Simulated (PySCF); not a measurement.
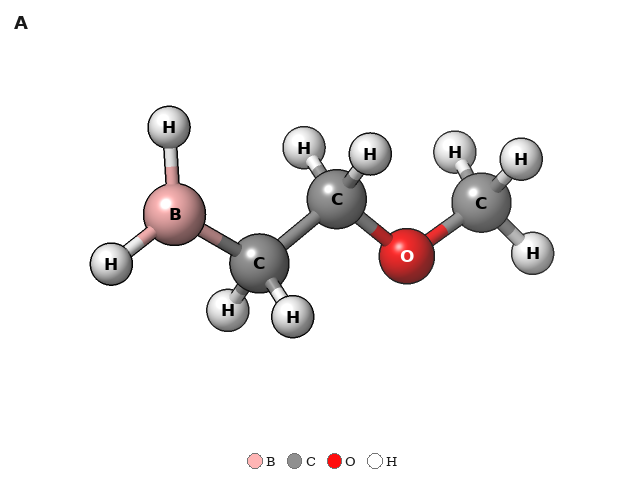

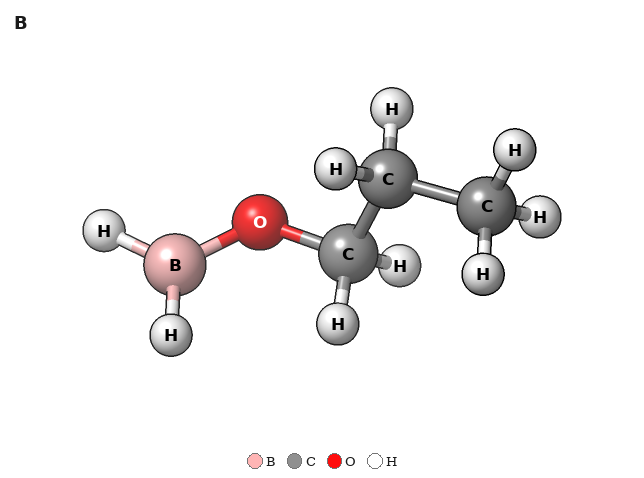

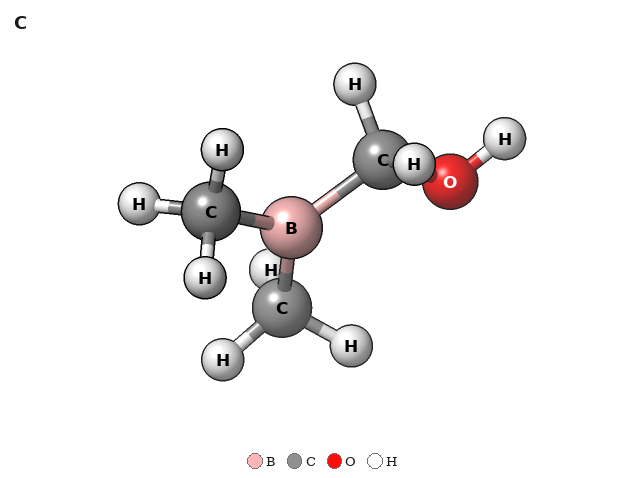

3 stationary structures of one formula. Geometries: PBE0-D3(BJ)/def2-SVP. Electronic energies: PBE0-D3(BJ)/def2-SVP (PySCF 2.14.0), without zero-point energy. No frequency run is at hand to confirm each as a minimum. Each is one conformer, not always the lowest.

**Rank them by energy, lowest first.**

B is lowest; C lies 0.664 eV above it, A lies 1.977 eV above it. A is `BCCOC`, B is `BOCCC`, C is `CB(C)CO`.

Cost: 3 timed runs behind this (PBE0-D3(BJ)/def2-SVP geometry optimisation; inputs of 14 atoms) needed 28 to 35 s of wall time each, on one thread of Arm Neoverse V1 or Arm Neoverse V2. The hosts were shared with other jobs.
